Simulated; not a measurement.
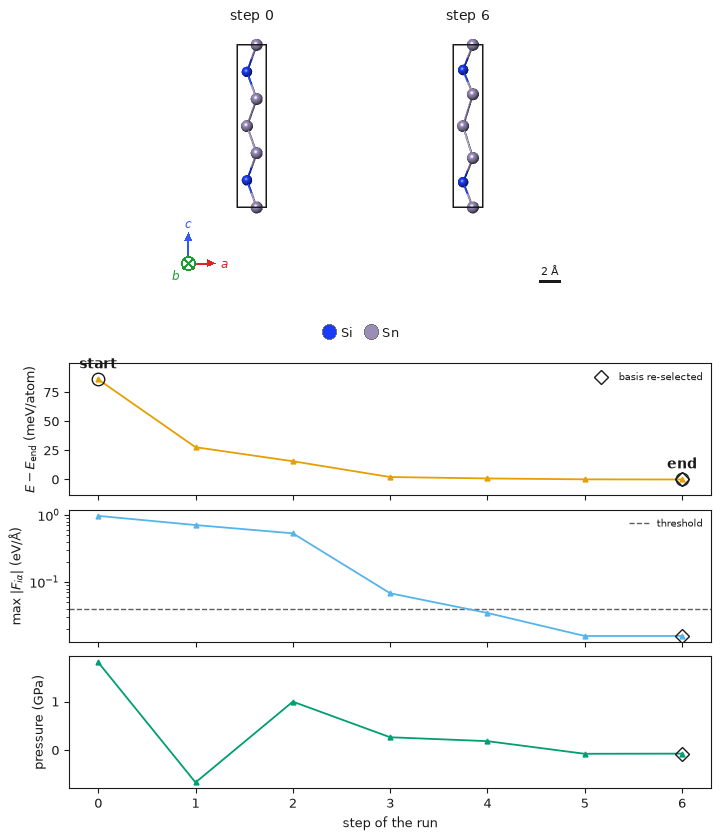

First and last geometry of a relaxation of solid SiSn2 (a generated structure, set up in P-6m2) (coarse preliminary run), with the history of the run. A ball-and-stick model of the cell of the calculation, seen along the b axis.

Theory: DFT PBE, scalar-relativistic, plane waves, PAW. (plane-wave cutoff 420 eV; k-point mesh 6 × 6 × 1; occupations gaussian; smearing width 0.1 eV; no spin polarisation; cell and atoms relaxed; force threshold 0.04 eV/Å; at most 70 steps)

Q: Did the run converge, and what did it change?

A: It converged. The largest moves relative to the cell, 0.46 Å, are those of Sn atoms. By element the largest moves are Sn 0.46 Å, Si 0.18 Å. Cell: a = b 3.246 → 3.282 Å (+1.1 %), c 15.640 → 15.641 Å (0.0 %). Volume +2.3 %. Some distances before and after: Sn–Sn 3.210 → 3.604 Å, Si–Sn 3.210 → 3.005 Å, Si–Sn 3.210 → 3.076 Å, Sn–Sn 3.246 → 3.282 Å. The space group stays P-6m2 (No. 187). After 5 accepted moves (6 points after the start) the energy has fallen by 86.1 meV per atom. The largest force component goes from 0.97 to 0.016 eV/Å. Pressure: 1.81 GPa at the start and −0.07 GPa at the end. The SCF was repeated once at an unchanged geometry on a basis and grid sized afresh for the cell, which shifted the energy by 0.1 meV per atom at most.

Time and hardware: the PBE cell relaxation behind this (6 atoms in its input) took 26 s of wall time on one thread of Intel Xeon at 2.7 GHz, with a peak memory of 0.39 GiB. The command was `dft run input.yaml --threads 1 --pin off --max-ram 2560MiB --backend cpu --events-out ev --progress --plain --runs-dir out`. The host was shared, so the time is rough. The program was a development build.
